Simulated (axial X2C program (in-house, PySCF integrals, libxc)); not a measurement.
# Relativistic diatomic calculation for AuP⁺

System: AuP⁺, single determinant with Ω = 3/2 (not the lowest found).
Method: PBE0, two-component X2C with atomic mean-field Coulomb and Gaunt terms, Au dyall-cv3z, P dyall-v3z (cores contracted) (axial X2C program (in-house, PySCF integrals, libxc)).

## Key numbers

| quantity | value |
| --- | --- |
| outcome | converged |
| bond length rₑ | 2.158 Å |
| ωₑ | 422.9 cm⁻¹ |
| energy at the minimum | −19358.70654 hartree |
| depth below the fragments | 2.71 eV |
| hardware | 1 thread of Arm Neoverse V1, 24 GiB of memory available, shared host |
| wall time | 26 s |
| peak memory | 1 GiB |

## Notes

Limits: 5 of the 10 points asked for were kept.

## Input
```
{"zs": [79, 15], "q": 1, "bas": ["dyall-cv3z", "dyall-v3z"], "levels": ["PBE0", "HF", "TPSS"], "cc": true, "r0": 2.23, "thr": -2.0, "nmax": 90, "npts": 10, "nst": 2, "ntry": 6}
```

The line is the task of a batch: nuclear charges, charge, bases, the levels to run, a first guess of the distance and further settings. This report covers PBE0 with spin-orbit coupling. The log is that of the reference distance 2.145 Å, started from orbitals converged before.

Launched within a batch (the task file carries these settings):
```bash
python <driver script> task.json out
```

## Output
```
two-component X2C + atomic mean field  PBE0
basis functions 224  fitting functions 1144  grid points 5079
iter        total energy     max residual
   1     -19358.706485746     8.32e-05
   2     -19358.706485760     1.77e-05
   3     -19358.706485768     1.66e-05
converged
one-electron -27077.27725957  Coulomb 7836.43254285  exact exchange -96.58585862  xc functional -295.89502714  nuclear repulsion 292.34265498  atomic mean-field constant -17.72353827
```

## The points of the curve

| R (Å) | E (hartree) | dipole (D; origin at the first atom, positive when the second is positive) | highest filled (eV) | lowest empty (eV) |
| --- | --- | --- | --- | --- |
| 2.016 | −19358.698278 | 3.49 | −13.25 | −11.26 |
| 2.081 | −19358.704337 | 3.75 | −13.32 | −11.31 |
| 2.145 | −19358.706486 | 4.01 | −13.39 | −11.36 |
| 2.220 | −19358.705405 | 4.30 | −13.46 | −11.41 |
| 2.295 | −19358.701663 | 4.56 | −13.52 | −11.46 |

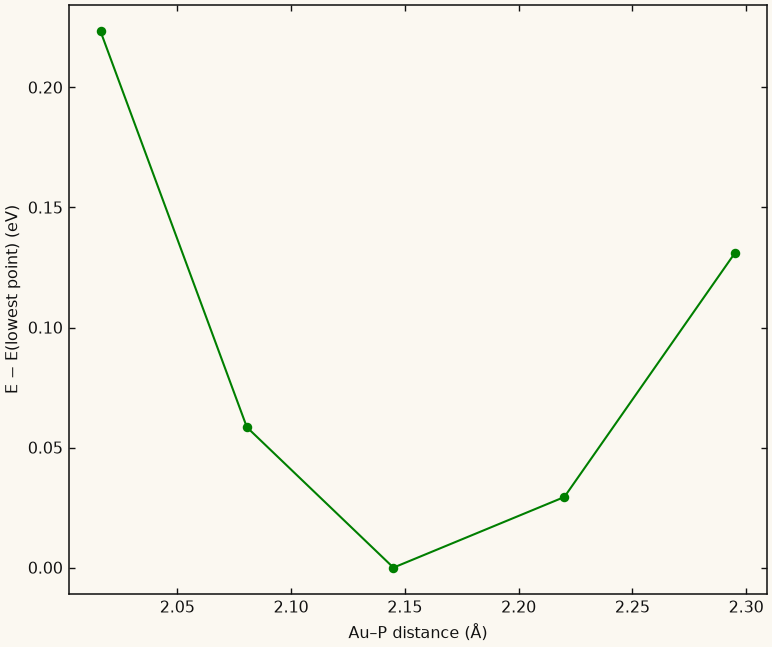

Fig. 1: Energy at 5 bond lengths, for one set of occupations held fixed; the line joins the points. A polynomial of degree 3 through 5 points gives rₑ = 2.158 Å, ωₑ = 422.9 cm⁻¹ and Bₑ = 0.1353 cm⁻¹. The minimum lies 2.71 eV below Au⁺ + P, each computed as one determinant at the same level.

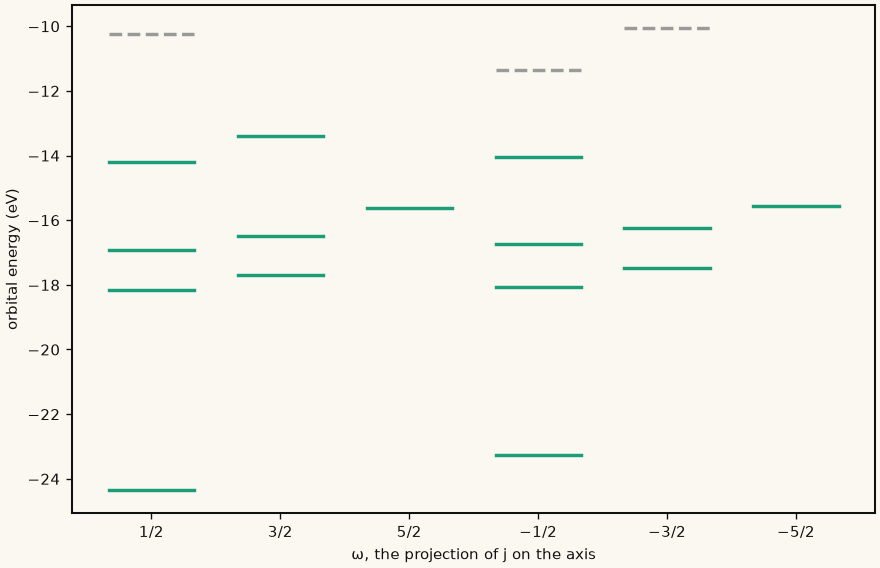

Fig. 2: Orbital energies near the frontier at 2.15 Å, filled (solid) and empty (dashed). The highest filled spinor (3/2; 69 % P p, 20 % Au d) lies at −13.39 eV, the lowest empty one (−1/2; 70 % P p, 14 % Au d) at −11.36 eV.
